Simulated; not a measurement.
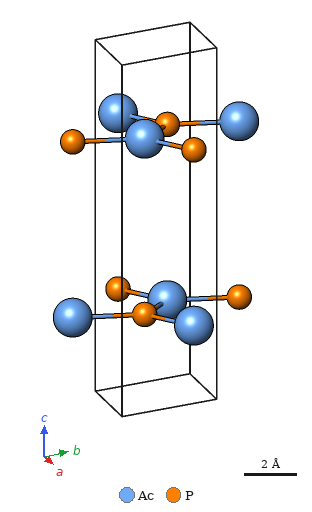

This is the input geometry for a relaxation of a crystal of AcP (built on the hBN type) (coarse preliminary run). A ball-and-stick model of the cell of the calculation, seen slightly off an axis.

Case: volume 75.475 Å^3/atom.

Level of theory: DFT PBEsol, scalar-relativistic, plane waves, PAW.

Input file:
```yaml
crystal:
  lattice:
    - [4.9823703325, 0.0, 0.0]
    - [-2.4911851663, 4.314859279, 0.0]
    - [0.0, 0.0, 14.0431068816]
  atoms:
    - { symbol: Ac, position: [0.3333333333, 0.6666666667, 0.25] }
    - { symbol: Ac, position: [0.6666666667, 0.3333333333, 0.75] }
    - { symbol: P, position: [0.3333333333, 0.6666666667, 0.75] }
    - { symbol: P, position: [0.6666666667, 0.3333333333, 0.25] }
basis:
  ecutwfc: 600
  ecutrho_ratio: 5
kpoints:
  mp_grid: { grid: [4, 4, 2] }
hamiltonian:
  xc: pbesol
scf:
  occupations: { method: gaussian, width: 0.05 }
output:
  forces: true
  stress: true
  eigenvalues: true
relax:
  f_tol: 0.01
  max_steps: 40
  cell: { stress_tol: 0.1, fix: [volume] }
```

What does the optimiser find from here?

Answer. No atom moves by more than 0.005 Å relative to the cell. The drawn cell changes at constant volume: a = b 4.982 → 4.969 Å (−0.3 %), c 14.043 → 14.117 Å (+0.5 %). Some distances before and after: Ac1–P4 2.877 → 2.869 Å. The space group stays P6_3/mmc (No. 194). The energy falls by 0.4 meV per atom in 1 accepted move (2 points after the start). All forces vanish by symmetry, so only the cell relaxes. Pressure: −0.35 GPa at the start and −0.17 GPa at the end. The SCF was repeated once at an unchanged geometry on a basis and grid sized afresh for the cell, which shifted the energy by less than 0.05 meV per atom at most.

Final geometry:

```xyz
4
Lattice="4.9693 0.0000 0.0000 -2.4847 4.3035 0.0000 0.0000 0.0000 14.1170" Properties=species:S:1:pos:R:3 pbc="T T T"
Ac    0.0000    2.8690    3.5293
Ac    2.4847    1.4345   10.5878
P     0.0000    2.8690   10.5878
P     2.4847    1.4345    3.5293
```

A run of the PBEsol fixed-volume relaxation behind this (4 atoms in its input) took 22 s of wall time on 4 threads (processor not recorded). The program was a development build.
